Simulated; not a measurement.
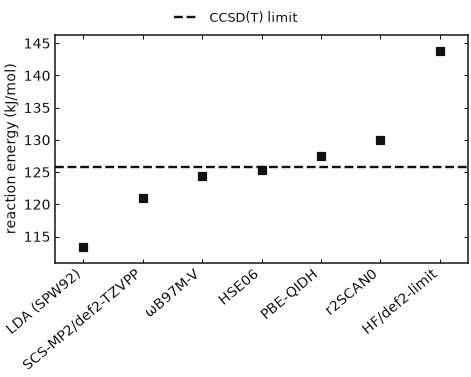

Electronic reaction energy of YCl₂F ([F][Y]([Cl])[Cl]) + NH₃ (N) → YNH₂ClF ([NH2][Y]([F])[Cl]) + HCl (Cl) (SMILES in brackets) at several levels (functionals in def2-TZVPP unless a basis is named), isolated molecules at PBE0-D4 triple-zeta geometries, minima by their frequencies, no zero-point or thermal terms. The line is frozen-core CCSD(T) at the basis limit (MP2 extrapolated from triple and quadruple zeta, plus CCSD(T) less MP2 in a smaller set). PBE-QIDH holds a correlation term that converges slowly with the basis, so part of the distance to the limit is basis error. No dispersion term is added to HSE06, PBE-QIDH and r2SCAN0. The distance of SCS-MP2/def2-TZVPP to the limit includes basis error. Core potentials past Kr. The limit lies 5.8 kJ/mol from CCSD(T)/def2-TZVPP, so the line itself is uncertain by a part of that.

**What do zero-point energy and temperature add?**

Zero-point change −11.3 kJ/mol; at 298.15 K and 1 bar the CCSD(T) limit plus thermal terms gives an enthalpy of reaction of 114.9 and a free energy of 115.1 kJ/mol (harmonic PBE0-D4 modes, ideal gas).

**Give the values.**

```csv
level,kJ/mol,less CCSD(T) limit
LDA (SPW92),113.3,−12.5
SCS-MP2/def2-TZVPP,120.9,−4.9
ωB97M-V,124.3,−1.5
HSE06,125.3,−0.5
PBE-QIDH,127.5,1.7
r2SCAN0,130.0,4.1
HF/def2-limit,143.9,18.0
CCSD(T) limit,125.8,0.0
```

Note: outer-core shells are correlated without core-valence functions, which makes the correlated values less sure.
